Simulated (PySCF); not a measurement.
System: C₃H₁₁PSi₂ (charge −1, doublet).

```xyz
17

C    -2.9322   -0.8901    0.0627
C    -1.8607   -0.3103    0.5904
C    -0.4920   -0.8293    0.5588
Si    0.6105    0.2083   -0.6924
Si    2.7646   -0.3266    0.1592
P     0.3197    2.3377    0.0614
H    -2.8717   -1.8610   -0.4061
H    -3.9049   -0.4215    0.0624
H    -1.9561    0.6754    1.0399
H    -0.4684   -1.8741    0.2429
H    -0.0350   -0.7615    1.5478
H    -0.5348    0.2618   -1.7780
H     3.6691   -0.3585    1.3734
H     2.9152   -1.7550   -0.2385
H     3.7045    0.3880   -0.7503
H     1.4829    2.7903   -0.5139
H    -0.4177    2.7385   -1.0306
```

Geometry: GFN2-xTB.

The calculation used UKS B3LYP, pcH-1 on C H P Si, non-relativistic, mean-field spin-orbit, GIAO (PySCF).

What can the converged electron density, electron localisation function and spin density tell about the bonding?

Answer. C–C (1.33 Å): ρ is about 2.3 e/Å³ halfway; the ELF peaks at about 0.95 between the atoms; a multiple bond.
C–H (1.08 Å): ρ at the midpoint is about 2 e/Å³; the ELF climbs to about 1 towards the hydrogen, as it does in any bond to H: an ordinary covalent bond to hydrogen.
C–C (1.46 Å): ρ is about 1.8 e/Å³ halfway; the ELF peaks at about 0.95 between the atoms; localised, covalent bonding.
The unpaired spin (1 electron) lies mostly on Si4 (about 0.4), Si5 (about 0.3), H12 (about 0.1) and H13 (about 0.1), in electrons by Hirshfeld's partition.

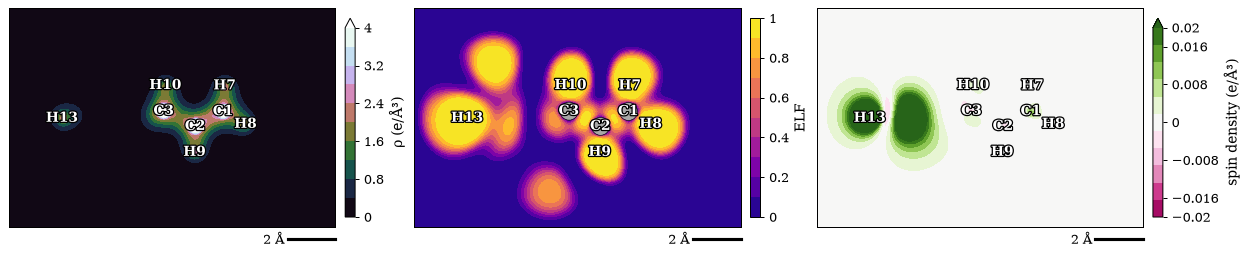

Computed electron density, electron localisation function and spin density on the plane of atoms C3, C2 and H9, in this order. Grey discs cover the atomic cores in the ELF map. 

Time and hardware: the PySCF run behind this (17 atoms in its input) took 1.8 min (wall time) on one thread of Arm Neoverse V1, with a peak memory of 0.96 GiB. The host was shared with other jobs.
